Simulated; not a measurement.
System: AlBP₂ (ordered alloy on zincblende lattice), space group R3m, 4 atoms in the primitive cell, relaxed with r2SCAN; a = 3.529 Å, c = 17.851 Å (hexagonal axes). Starting point: PBE, built-in PAW set, no spin polarisation, no spin-orbit coupling, 6×6×6 k mesh, 420 eV cutoff, fixed occupations. Many-body step: G0W0 with empty bands 191, screening cutoff 120 eV and frequency treatment contour deformation.

In PBE the smallest gap over these k points is 0.76 eV, with direct gaps of 1.50 eV at Γ, 1.90 eV at Z and 2.01 eV at F.

Question: What does G0W0 give?

Answer: Over the k points that were corrected, the smallest gap goes from 0.76 eV in PBE (Γ to F) to 1.38 eV in G0W0 (Γ to F), a change of +0.62 eV (+83 %). Counted from the valence top, the lowest empty level moves by +0.81 eV at Γ, +0.83 eV at Z and +0.62 eV at F; over the 14 points that were corrected the shifts run from +0.62 to +0.83 eV: a spread of 0.21 eV on a mean of 0.76 eV, so one scissor shift describes this level only roughly. Only two empty levels a point were corrected, so a higher one could drop under them. Down to 2.8 eV under the top, the filled levels drop by about 0.03 eV more for each eV of depth, so the valence band is stretched by about 3 %.

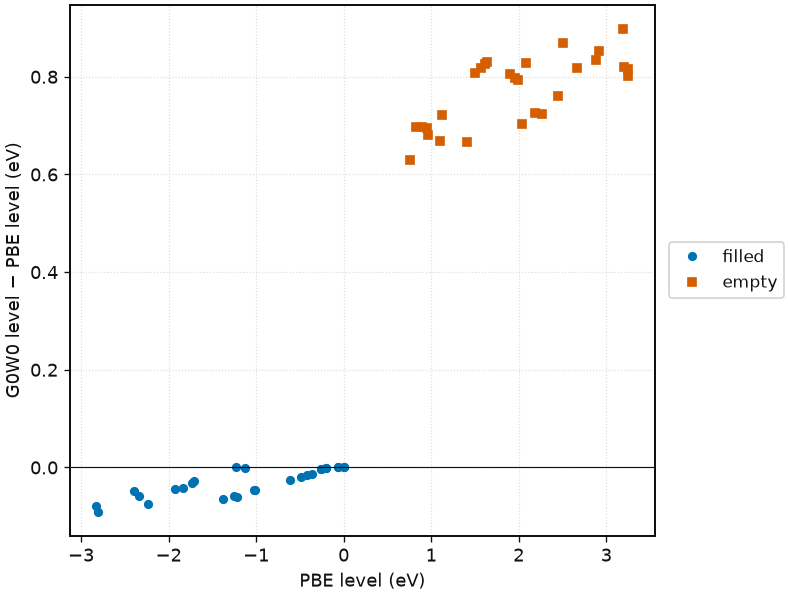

Change of each level from PBE to G0W0 against its PBE energy, both sets counted from their own valence top.

```
k point  PBE direct gap (eV)  G0W0 direct gap (eV)
      Γ                 1.50                  2.31
      Z                 1.90                  2.73
      F                 2.01                  2.70
```

The k mesh is thin for GW. The cell was built by a generator and needn't be a form met in nature. Bands, cutoffs and mesh are finite, so these values aren't at the basis limit.

Time and hardware: a run of the calculation behind this (4 atoms in its input) took 12 min of wall time on 2 threads of Arm Neoverse V1, with a peak memory of 0.67 GiB. Command: `dft run input.yaml --threads 2 --pin off --max-ram 2211MiB --backend cpu --events-out ev --progress --plain --runs-dir out`. The host was shared, so the time is rough. The program was a development build.
